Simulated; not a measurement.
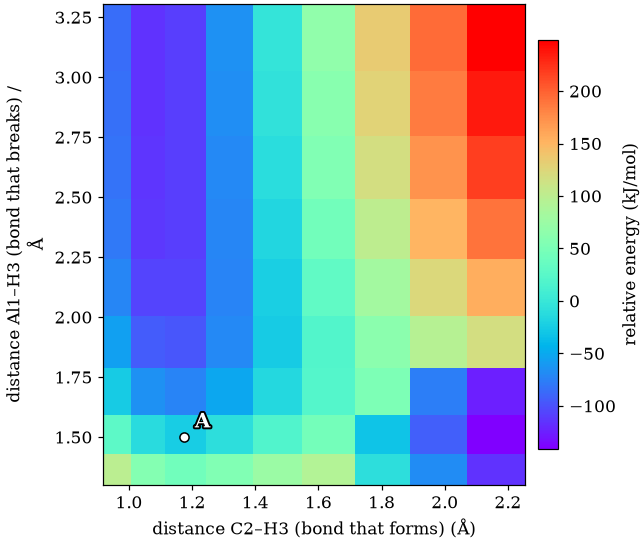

The reacting system CH5Al (fragments CH₅Al where the first distance is long, AlH + CH₄ where the second is long). The first coordinate is: distance C2–H3 (bond that forms); the second: distance Al1–H3 (bond that breaks). Relaxed at each point: all other coordinates. The grid has 9 × 9 points. Points are written as (first, second). All energies are given in kJ/mol relative to a guessed transition structure relaxed with its forming and breaking bonds held. Energies and slopes of some neighbouring points disagree (a jump in structure or state, or too coarse a mesh). The reference is spin-restricted, so regions where a bond is pulled apart into radicals lie too high. Method: RKS r2SCAN-D4/def2-TZVP.

In the figure: one coloured cell a grid point, the point A.

> Is A at rest? If not, where is it pushed?

A, at (1.175 Å, 1.502 Å), is not a stationary point. The computed force is 37 kJ/mol for each Å towards smaller values of the first coordinate and 380 kJ/mol for each Å towards larger values of the second coordinate.

The run behind this (7 atoms in its input) took 12 min of wall time on one thread of Arm Neoverse V2. Launch command: `dft run input.yaml --threads 1 --pin off --max-ram 2560MiB --backend cpu --events-out ev --progress --plain --runs-dir out`. The host was shared, so the time is rough. The program was a development build.
